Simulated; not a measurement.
C$_{3}$H$_{6}$O$_{2}$Si

Input file:

```
crystal:
  periodic: [false, false, false]
  atoms:
    - {symbol: Si, position_ang: [-1.812556, -0.125459, 1.140384]}
    - {symbol: C, position_ang: [-0.179362, -0.454213, 0.240838]}
    - {symbol: O, position_ang: [0.534514, 0.791849, 0.102317]}
    - {symbol: C, position_ang: [1.437261, 0.796632, -0.839764]}
    - {symbol: C, position_ang: [1.804539, -0.017705, -1.899891]}
    - {symbol: O, position_ang: [2.165415, 1.746295, -1.148836]}
    - {symbol: H, position_ang: [-1.537455, 0.454102, 2.477313]}
    - {symbol: H, position_ang: [-2.644755, 0.801886, 0.337181]}
    - {symbol: H, position_ang: [-2.493817, -1.437506, 1.283575]}
    - {symbol: H, position_ang: [0.440218, -1.160562, 0.801515]}
    - {symbol: H, position_ang: [-0.365448, -0.878396, -0.752236]}
    - {symbol: H, position_ang: [2.728447, -0.572024, -1.708496]}
basis:
  gaussian: {orbitals: def2-TZVPP}
hamiltonian: {xc: pbe0, dispersion: d4}
output: {orbitals: {seedname: orbitals}}
```

Run with:

```sh
dft run in.yaml --threads 4 --pin off --events-out ev --progress --plain --max-ram 10444MiB
```

Geometry: PBE0-D4/def2-TZVP.

Computed with an electronic-structure code, RKS PBE0-D4/def2-TZVPP.

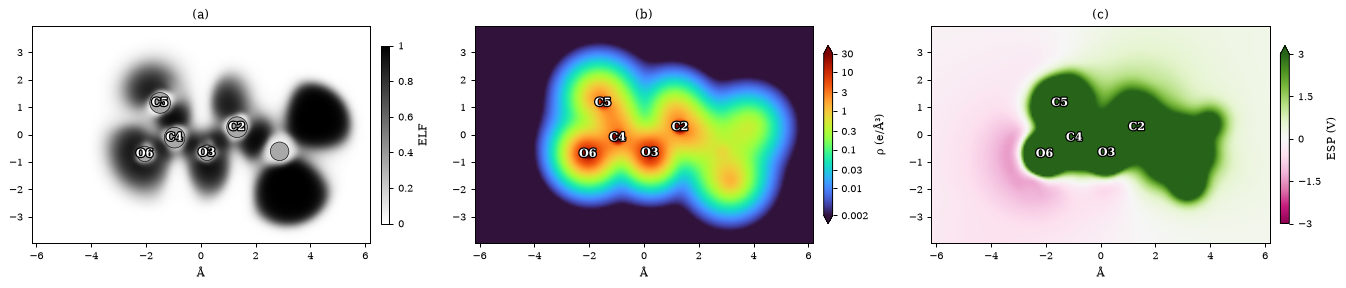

Figure 1. (a) ELF; (b) total electron density; (c) electrostatic potential on the plane of atoms C2, O3 and C4. Grey discs cover the atomic cores in the ELF map.

What does the map show?

- Atoms in the plane: C and O.
- C–O (1.24 Å): the density is about 3.1 e/Å³ at the midpoint; the ELF peaks at about 0.85 between the atoms, as expected for a short, strongly polar bond.
- C–C (1.39 Å): ρ is about 2.1 e/Å³ halfway; the ELF peaks at about 0.95 between the atoms, as expected for a covalent bond.
- C–O (1.30 Å): ρ at the midpoint is about 2.7 e/Å³; the ELF peaks at about 0.90 between the atoms: a short, strongly polar bond.
- The ELF also peaks beside O3 and O6, away from the bonds: lone-pair regions.
- In this plane, outside the dense part of the molecule, the potential is most negative (−1.4 V) near O6.

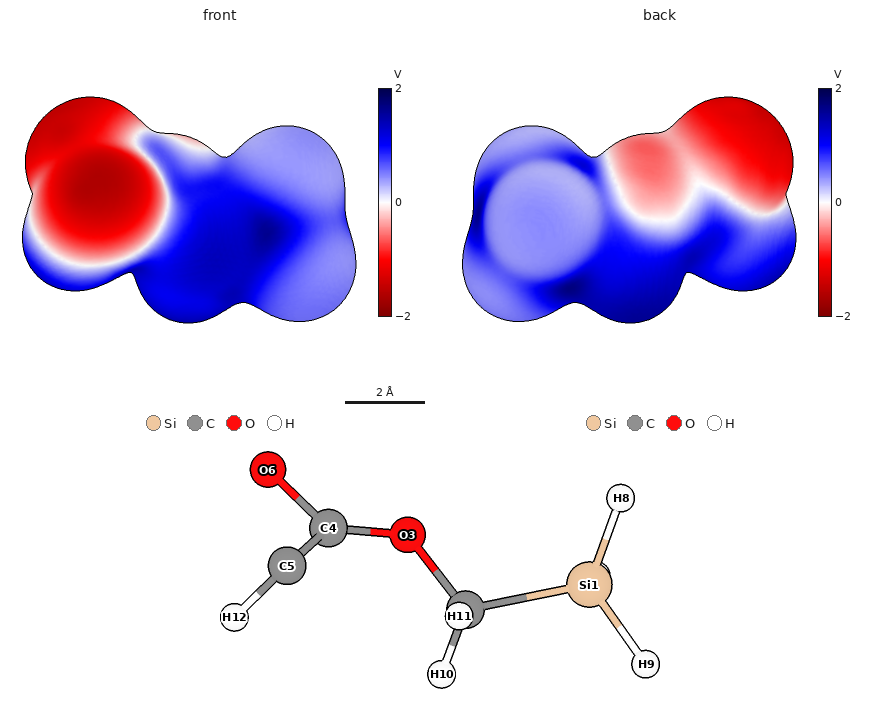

Figure 2. The molecular electrostatic potential painted on the density surface at 0.002 e/bohr³, seen from the front and from behind; red is negative and blue positive. The bare structure is drawn below in the same view.

Which sites attract a positive test charge, and which a negative one?

A positive charge is drawn to the negative regions and a negative charge to the positive ones. The most negative region (about −1.6 V) lies over C5, the most positive (about +1.6 V) over Si1 and H10.

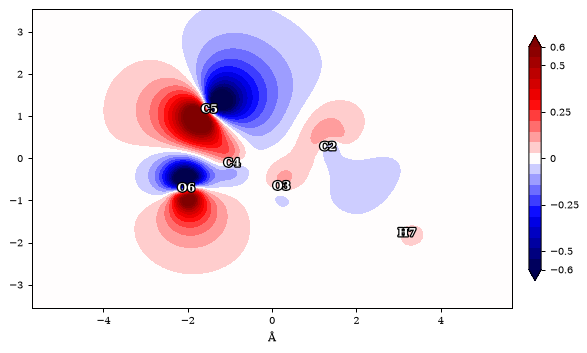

Figure 3. The LUMO on the plane of atoms C5, C4 and O6 (values in Å⁻³ᐟ²; the overall sign is arbitrary).

Where does this orbital lie, and at what energy?

It lies mainly on C5 (about 60 %), O6 (about 20 %), C4 (about 10 %) and H12 (about 5 %). Its energy is −2.26 eV.

Cost: a run of the PBE0-D4/def2-TZVPP single point behind this (12 atoms in its input) needed 6.5 s (wall time) on 4 threads of Arm Neoverse V1. The host was shared with other jobs. The program was a development build.
